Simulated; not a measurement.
System: La₃ScN₄, space group P3m1 (No. 156) (cell built by us, not taken from a database).

The given structure:
```
CELL_PARAMETERS angstrom
4.00208 0.00000 0.00000
-2.00104 3.46591 0.00000
0.00000 0.00000 11.57901
ATOMIC_POSITIONS crystal
Sc 0.33333 0.66667 0.99690
La 0.33333 0.66667 0.49061
La 0.66667 0.33333 0.21766
La 0.66667 0.33333 0.75829
N 0.33333 0.66667 0.16998
N 0.33333 0.66667 0.70697
N 0.66667 0.33333 0.43666
N 0.66667 0.33333 0.97293
```

How it was computed, with an electronic-structure code: Born effective charges by linear response at the zone centre, in units of the proton charge, Cartesian axes of the given cell; DFT, r2SCAN, plane waves, PAW. Level: r2SCAN, no spin polarisation.

periodic directions 3; potentials PAW; wave cutoff 500 eV; k mesh 6×6×2.

Predict the mean Born effective charge of each atom. The cases: Sc; La 1; La 2; La 3; N 1; N 2; N 3; N 4.

The largest in size is that of La 2, 3.85 e, and the charges add up to 0.00 e. La 3 is the most anisotropic: its diagonal components run from 3.16 to 3.64 e.

```
atom  mean Born effective charge (e)  Born charge xx (e)  Born charge zz (e)
  Sc                            2.88               2.822               2.990
La 1                            3.63               3.711               3.465
La 2                            3.85               3.694               4.155
La 3                            3.48               3.639               3.156
 N 1                           -3.44              -3.438              -3.446
 N 2                           -3.57              -3.669              -3.370
 N 3                           -3.72              -3.793              -3.574
 N 4                           -3.10              -2.967              -3.376
```

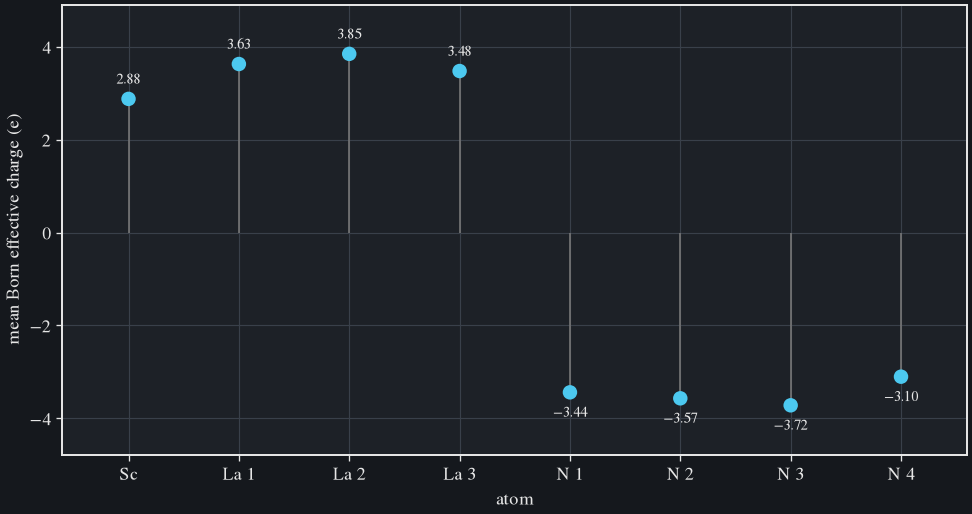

The run behind this (8 atoms in its input) took 3.6 min of wall time on 4 threads of Arm Neoverse V2, with a peak memory of 2.3 GiB. The command was `dft run input.yaml --threads 4 --pin off --max-ram 6451MiB --backend cpu --events-out ev --progress --plain --runs-dir out`. The host was shared, and the program was a development build.
